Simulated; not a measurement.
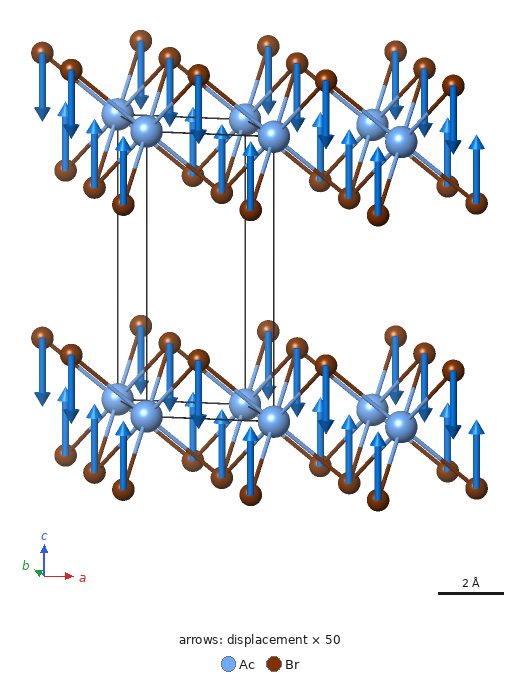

A relaxation of solid AcBr₂ (built on the CdI2 type). The starting structure is drawn; blue arrows show the displacements (the part carried along by the change of the cell is left out), 50 times their true length.

The picture is a ball-and-stick view of the cell of the calculation, repeated 2 × 1 × 1 with one cell outlined, seen slightly off an axis.

Case: volume × 1.040.

Method: DFT PBEsol, scalar-relativistic, plane waves, PAW.

The input:
```yaml
crystal:
  lattice:
    - [4.1667157893, 0.0, 0.0]
    - [-2.0833578946, 3.6084817239, 0.0]
    - [0.0, 0.0, 8.9689788297]
  atoms:
    - { symbol: Ac, position: [0.0, 0.0, 0.0] }
    - { symbol: Br, position: [0.3333333333, 0.6666666667, 0.2229821562] }
    - { symbol: Br, position: [0.6666666667, 0.3333333333, 0.7770178438] }
basis:
  ecutwfc: 600
  ecutrho_ratio: 5
kpoints:
  mp_grid: { grid: [8, 8, 4] }
hamiltonian:
  xc: pbesol
scf:
  occupations: { method: gaussian, width: 0.05 }
output:
  forces: true
  stress: true
  eigenvalues: true
relax:
  f_tol: 0.01
  max_steps: 40
  cell: { stress_tol: 0.1, fix: [volume] }
```

Q: What did the optimiser do to the structure, and how much energy did it gain?

A: The largest moves relative to the cell, 0.043 Å, are those of Br2 and Br3. Br3 goes along +c. Ac stays in place. The drawn cell changes at constant volume: a = b 4.167 → 4.128 Å (−0.9 %), c 8.969 → 9.140 Å (+1.9 %). Among the contacts that change: Ac1–Br2 3.128 → 3.108 Å. The space group stays P-3m1 (No. 164). After 4 accepted moves (5 points after the start) the energy has fallen by 6.1 meV per cell of the calculation. Largest force component: 0.13 eV/Å at the start, 0.0023 eV/Å at the end. Pressure: −0.70 GPa at the start and −0.05 GPa at the end. The SCF was repeated once at an unchanged geometry on a basis and grid sized afresh for the cell, which shifted the energy by less than 0.05 meV per cell of the calculation at most.

Limits of the set-up: an odd number of electrons was run without spin polarisation, which fails if the electron would localise.

The PBEsol fixed-volume relaxation behind this (3 atoms in its input) needed 29 s of wall time on 4 threads (processor not recorded). The program was a development build.
